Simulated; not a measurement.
# 75SiO₂–12Al₂O₃–12CaO (mol %) glass: distribution of bond angles

A 75SiO₂–12Al₂O₃–12CaO (mol %) glass at 2.65 g/cm³. 125 atoms were melted at 4500 K with the pair potential of Pedone and co-workers (2006) and cooled to 300 K at 10 K/ps. After that the atoms were relaxed with PBE in the fixed cell. At this density PBE finds a pressure of 2.4 GPa: the cell would rather grow.

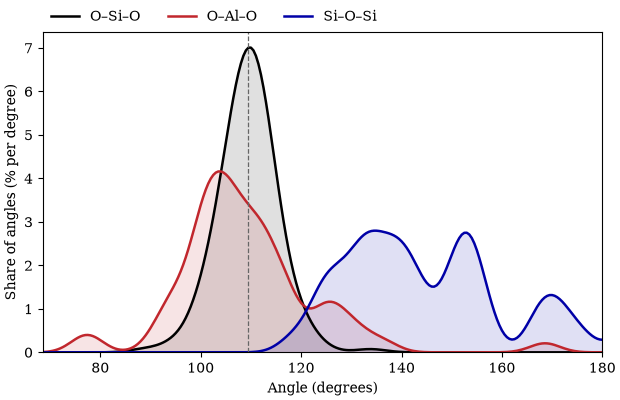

The O–Si–O angles average 109.4° with a standard deviation of 5.6°; every Si atom has four neighbours, and a regular tetrahedron has 109.5° (dashed). The O–Al–O angles average 108.9° with a standard deviation of 13.7°; 9 of the 10 Al atoms have four neighbours and 1 five, counted to 2.5 Å. The Si–O–Si angles average 143.9° with a standard deviation of 14.8°. Real glass of this kind has fewer aluminium atoms without exactly four oxygens; some of these come from the fast quench. The curves are smoothed by 3°.

Values given without a source come from calculations.

Cost of the run (relaxation of atoms, PBE, CaAl2Si6O16, 125 atoms, k-mesh 1×1×1, cutoff 420 eV): 3 min of wall time on 4 threads of Intel Xeon Platinum 8488C (Sapphire Rapids), shared host.
